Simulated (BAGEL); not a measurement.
**CH2Se (methaneselone) at NEVPT2(12,10)/def2-TZVPP (density fitting with cc-pvqz-jkfit)**

Aim: the vertical singlet–triplet gap of CH2Se (methaneselone) at NEVPT2(12,10)/def2-TZVPP (density fitting with cc-pvqz-jkfit), from 2 runs. 

The calculation is run with BAGEL 1.2.2.

4 further runs of the same task are left out: 4 that didn't finish.

## 1. Starting point

CH2Se has 4 atoms, charge 0, and is taken as a singlet. SMILES: `C=[Se]`. The coordinates come from a PBE0-D4/def2-TZVP relaxation.

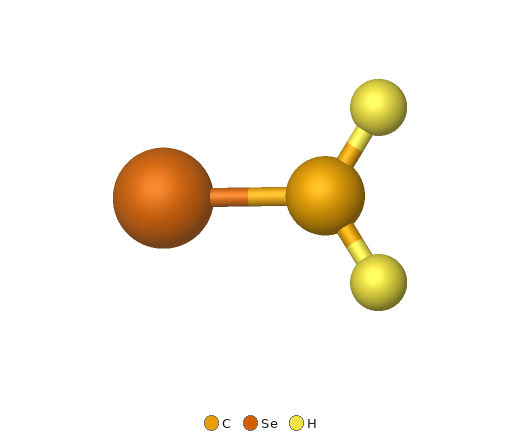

The structure, seen from a chosen angle (carbon amber, selenium orange, hydrogen yellow).

## 2. The energy at NEVPT2(12,10)/def2-TZVPP (density fitting with cc-pvqz-jkfit)

Contents of nevpt2.json:

```json
{ "bagel" : [

{
  "title" : "molecule",
  "basis" : "tzvpp",
  "df_basis" : "cc-pvqz-jkfit",
  "angstrom" : "true",
  "geometry" : [
    { "atom" : "C", "xyz" : [      -0.129440,      -0.027430,      -0.068180 ] },
    { "atom" : "Se", "xyz" : [       1.384110,       0.293380,       0.729180 ] },
    { "atom" : "H", "xyz" : [      -0.586530,      -1.013730,      -0.053570 ] },
    { "atom" : "H", "xyz" : [      -0.668140,       0.747780,      -0.607410 ] }
  ]
},

{ "title" : "hf" },

{ "title" : "nevpt2", "nstate" : 1, "nact" : 10, "nclosed" : 15, "maxiter" : 200, "natocc" : "true", "ncore" : 10 }

]}
```

The run is started by

```bash
$ BAGEL_NUM_THREADS=1 BAGEL nevpt2.json > nevpt2.out
```

The program printed:

```text
* using 1 threads per process

  ===============================================================
  ===============================================================

  *** Geometry ***

  { "atom" : "C", "xyz" : [     -0.244606,     -0.051835,     -0.128842 ] },
  { "atom" : "Se", "xyz" : [      2.615589,      0.554408,      1.377950 ] },
  { "atom" : "H", "xyz" : [     -1.108381,     -1.915672,     -0.101233 ] },
  { "atom" : "H", "xyz" : [     -1.262602,      1.413099,     -1.147839 ] },

  Number of auxiliary basis functions:      426

  Since a DF basis is specified, we compute 2- and 3-index integrals:
    o Being stored without compression. Storage requirement is 0.039 GB

  Number of basis functions:      107
  Number of electrons      :       42

    * METHOD: MOLECULE                             0.20

  *** RHF ***

  === Nuclear Repulsion ===
    82.5950507339

      * DIIS with orbital gradients will be used.

  === RHF iteration (tzvpp) ===
      0      -2438.79789478          0.01113358           0.06
      1      -2438.83797086          0.00491858           0.07
      2      -2438.84570033          0.00149092           0.07
      3      -2438.84656212          0.00050438           0.06
      4      -2438.84667041          0.00010373           0.06
      5      -2438.84668056          0.00004795           0.06
      6      -2438.84668380          0.00002345           0.06
      7      -2438.84668464          0.00000680           0.06
      8      -2438.84668471          0.00000192           0.06
      9      -2438.84668471          0.00000124           0.07
     10      -2438.84668471          0.00000032           0.06
     11      -2438.84668471          0.00000013           0.06
     12      -2438.84668471          0.00000003           0.06
     13      -2438.84668471          0.00000001           0.06
    * SCF iteration converged.

    * Permanent dipole moment:
           (    0.678287,     0.143773,     0.357340) a.u.

    * METHOD: HF                                   1.06

    * freezing 10 orbitals
  ---------------------------
      CASSCF calculation
  ---------------------------

    * nstate   :      1
    * nclosed  :     15
    * nact     :     10
    * nvirt    :     82
  === CASSCF iteration (tzvpp) ===

    * Using the second-order algorithm

      0  0     -2438.87751861     1.96e-03      0.64

      1  0     -2438.92052896     1.66e-03      1.15

      2  0     -2438.95103026     7.58e-04      1.16

      3  0     -2438.95562075     2.05e-04      1.19

      4  0     -2438.95571613     5.67e-05      1.18

      5  0     -2438.95571849     1.45e-05      1.22

      6  0     -2438.95571863     4.10e-06      0.95

      7  0     -2438.95571865     1.31e-06      1.17

      8  0     -2438.95571865     4.60e-07      0.91

      9  0     -2438.95571865     1.71e-07      1.18

     10  0     -2438.95571865     6.60e-08      1.16

     11  0     -2438.95571865     2.61e-08      1.15

     12  0     -2438.95571865     1.05e-08      1.11

     13  0     -2438.95571865     4.29e-09      1.09

    * Second-order optimization converged. *

     guess   0:   closed 111111....           open ..........

  === FCI iteration ===

      0  0     -2438.84343443     2.06e-03      0.03
      1  0     -2438.93892569     9.01e-04      0.04
      2  0     -2438.95345296     3.46e-04      0.04
      3  0     -2438.95538875     1.27e-04      0.04
      4  0     -2438.95568408     4.33e-05      0.04
      5  0     -2438.95571518     1.37e-05      0.04
      6  0     -2438.95571832     4.58e-06      0.04
      7  0     -2438.95571861     1.57e-06      0.04
      8  0     -2438.95571864     5.35e-07      0.04
      9  0     -2438.95571865     1.92e-07      0.04
     10  0     -2438.95571865     5.67e-08      0.04
     11  0     -2438.95571865     1.77e-08      0.04
     12  0     -2438.95571865     5.09e-09      0.04
     13  0     -2438.95571865     1.43e-09      0.04
     14  0     -2438.95571865     4.18e-10      0.04
     15  0     -2438.95571865     1.32e-10      0.04
     16  0 *   -2438.95571865     4.64e-11      0.04

     * ci vector, state   0, <S^2> = -0.0000
       222222....     0.9568045482
       22222.2...    -0.1909544690
       2222.2.2..    -0.0680209815
       2222abab..     0.0631624773
       2222baba..     0.0631624773
       222.22..2.    -0.0609636588

  === DF-NEVPT2 calculation ===

    * 3-index integral transformation done
    * assembly done

      NEVPT2 correlation energy:   -0.3110625870      0.36

          (+0)     -0.0858750303
          (+0)'    -0.0043095350
          (+1)     -0.0016421669
          (+1)'    -0.0001112688
          (+2)     -0.0000556295
          (-1)     -0.0252268973
          (-1)'    -0.0678104044
          (-2)     -0.1260316549

      NEVPT2 total energy:       -2439.2667812368

    * METHOD: NEVPT2                             118.73

  ===============================================================
```

Run time: 2 min. Hardware: 1 thread of Arm Neoverse V2, shared host; peak memory 4.3 GiB.

## 3. The triplet

Contents of calc.json:

```json
{ "bagel" : [

{
  "title" : "molecule",
  "basis" : "tzvpp",
  "df_basis" : "cc-pvqz-jkfit",
  "angstrom" : true,
  "geometry" : [
    { "atom" : "C", "xyz" : [   -0.129440,   -0.027430,   -0.068180 ] },
    { "atom" : "Se", "xyz" : [    1.384110,    0.293380,    0.729180 ] },
    { "atom" : "H", "xyz" : [   -0.586530,   -1.013730,   -0.053570 ] },
    { "atom" : "H", "xyz" : [   -0.668140,    0.747780,   -0.607410 ] }
  ]
},
{
  "title" : "hf"
},
{
  "title" : "casscf",
  "nstate" : 1,
  "nact" : 10,
  "nclosed" : 15,
  "nspin" : 2,
  "maxiter" : 200,
  "natocc" : true
},
{
  "title" : "nevpt2",
  "nstate" : 1,
  "nact" : 10,
  "nclosed" : 15,
  "nspin" : 2,
  "maxiter" : 200,
  "natocc" : true,
  "ncore" : 10
}

]}
```

The run is started by

```bash
$ BAGEL_NUM_THREADS=1 BAGEL calc.json > calc.out
```

The program printed:

```text
* using 1 threads per process

  ===============================================================
  ===============================================================

  *** Geometry ***

  { "atom" : "C", "xyz" : [     -0.244606,     -0.051835,     -0.128842 ] },
  { "atom" : "Se", "xyz" : [      2.615589,      0.554408,      1.377950 ] },
  { "atom" : "H", "xyz" : [     -1.108381,     -1.915672,     -0.101233 ] },
  { "atom" : "H", "xyz" : [     -1.262602,      1.413099,     -1.147839 ] },

  Number of auxiliary basis functions:      426

  Since a DF basis is specified, we compute 2- and 3-index integrals:
    o Being stored without compression. Storage requirement is 0.039 GB

  Number of basis functions:      107
  Number of electrons      :       42

    * METHOD: MOLECULE                             0.20

  *** RHF ***

  === Nuclear Repulsion ===
    82.5950507339

      * DIIS with orbital gradients will be used.

  === RHF iteration (tzvpp) ===
      0      -2438.79789478          0.01113358           0.07
      1      -2438.83797086          0.00491858           0.06
      2      -2438.84570033          0.00149092           0.06
      3      -2438.84656212          0.00050438           0.07
      4      -2438.84667041          0.00010373           0.07
      5      -2438.84668056          0.00004795           0.07
      6      -2438.84668380          0.00002345           0.07
      7      -2438.84668464          0.00000680           0.07
      8      -2438.84668471          0.00000192           0.08
      9      -2438.84668471          0.00000124           0.07
     10      -2438.84668471          0.00000032           0.07
     11      -2438.84668471          0.00000013           0.08
     12      -2438.84668471          0.00000003           0.08
     13      -2438.84668471          0.00000001           0.08
    * SCF iteration converged.

    * Permanent dipole moment:
           (    0.678287,     0.143773,     0.357340) a.u.

    * METHOD: HF                                   1.18

  ---------------------------
      CASSCF calculation
  ---------------------------

    * nstate   :      1
    * nclosed  :     15
    * nact     :     10
    * nvirt    :     82
  === CASSCF iteration (tzvpp) ===

    * Using the second-order algorithm

      0  0     -2438.80004680     7.42e-03      0.46

      1  0     -2438.83876281     1.41e-03      0.81

      2  0     -2438.87438702     9.74e-04      0.78

      3  0     -2438.88201141     2.33e-04      0.79

      4  0     -2438.88228071     7.44e-05      0.76

      5  0     -2438.88228812     2.00e-05      0.73

      6  0     -2438.88228875     5.62e-06      0.73

      7  0     -2438.88228883     1.76e-06      0.76

      8  0     -2438.88228885     6.22e-07      0.80

      9  0     -2438.88228885     2.41e-07      0.80

     10  0     -2438.88228885     9.83e-08      0.79

     11  0     -2438.88228885     4.13e-08      0.78

     12  0     -2438.88228885     1.77e-08      0.70

     13  0     -2438.88228885     7.64e-09      0.66

    * Second-order optimization converged. *

     guess   0:   closed 11111.....           open .....11...

  === FCI iteration ===

      0  0     -2438.81131603     2.03e-03      0.02
      1  0     -2438.87532143     7.02e-04      0.02
      2  0     -2438.88163281     2.25e-04      0.02
      3  0     -2438.88223043     6.53e-05      0.02
      4  0     -2438.88228400     1.80e-05      0.02
      5  0     -2438.88228819     6.38e-06      0.02
      6  0     -2438.88228876     2.26e-06      0.02
      7  0     -2438.88228883     8.93e-07      0.02
      8  0     -2438.88228885     3.21e-07      0.02
      9  0     -2438.88228885     9.62e-08      0.02
     10  0     -2438.88228885     3.30e-08      0.02
     11  0     -2438.88228885     1.07e-08      0.02
     12  0     -2438.88228885     2.69e-09      0.02
     13  0     -2438.88228885     6.57e-10      0.02
     14  0     -2438.88228885     1.96e-10      0.02
     15  0 *   -2438.88228885     6.46e-11      0.02

     * ci vector, state   0, <S^2> = 2.0000
       22222aa...    -0.9773399107
       2222.aa2..     0.0678011471
       2a22b2aa..     0.0599056684
       222.2aa..2     0.0598637054
       2a22a2ab..    -0.0515649179

    * METHOD: CASSCF                              10.78

    * freezing 10 orbitals

  === DF-NEVPT2 calculation ===

    * 3-index integral transformation done
    * assembly done

      NEVPT2 correlation energy:   -0.3236028918      0.39

          (+0)     -0.0851466109
          (+0)'    -0.0046452268
          (+1)     -0.0023087269
          (+1)'    -0.0001387927
          (+2)     -0.0000551639
          (-1)     -0.0246612285
          (-1)'    -0.0817123523
          (-2)     -0.1249347897

      NEVPT2 total energy:       -2439.2058917410

    * METHOD: NEVPT2                             100.17

  ===============================================================
```

Wall time 1.9 min (1 thread of Arm Neoverse V2, shared host); peak memory 3.7 GiB.

## 4. Results

Level: NEVPT2(12,10)/def2-TZVPP (density fitting with cc-pvqz-jkfit), 10 core orbitals frozen.

| quantity | value |
| --- | --- |
| singlet: total energy | -2439.26678 Eh |
| triplet: total energy | -2439.20589 Eh |
| vertical energy of the triplet above the singlet | 1.657 eV |

In words: At this shape the triplet lies 1.66 eV (38 kcal/mol) above the singlet.
